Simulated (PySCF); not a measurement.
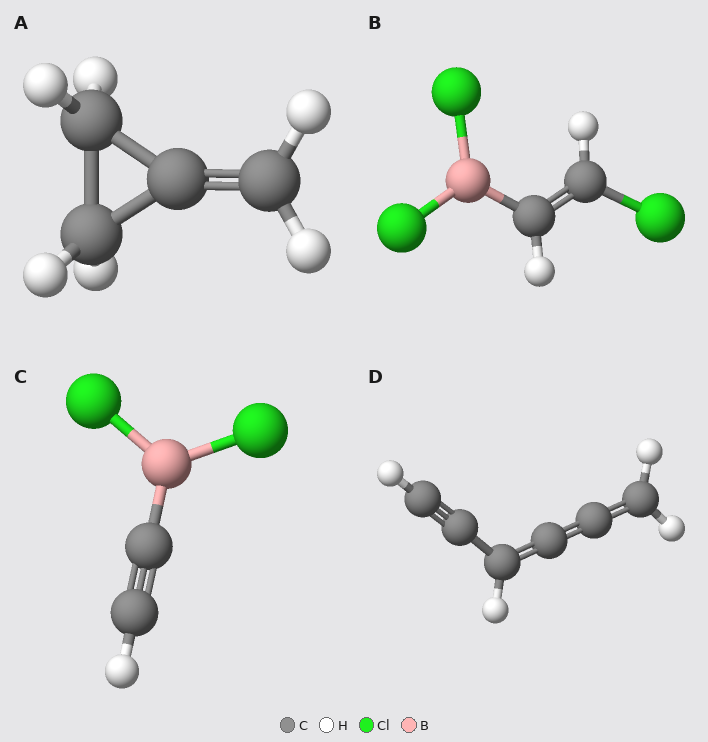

Figure drawn from computed geometries.

> Which panel belongs to which SMILES?
(1) C#CB(Cl)Cl
(2) C=C1CC1
(3) C#CC=C=C=C
(4) Cl/C=C/B(Cl)Cl

A is (2), B is (4), C is (1), D is (3).

Cost: 4 timed runs behind this (inputs of 6 to 10 atoms) took 8 to 24 s of wall time each, on one thread of Arm Neoverse V2 (where recorded). Some hosts were shared with other jobs.
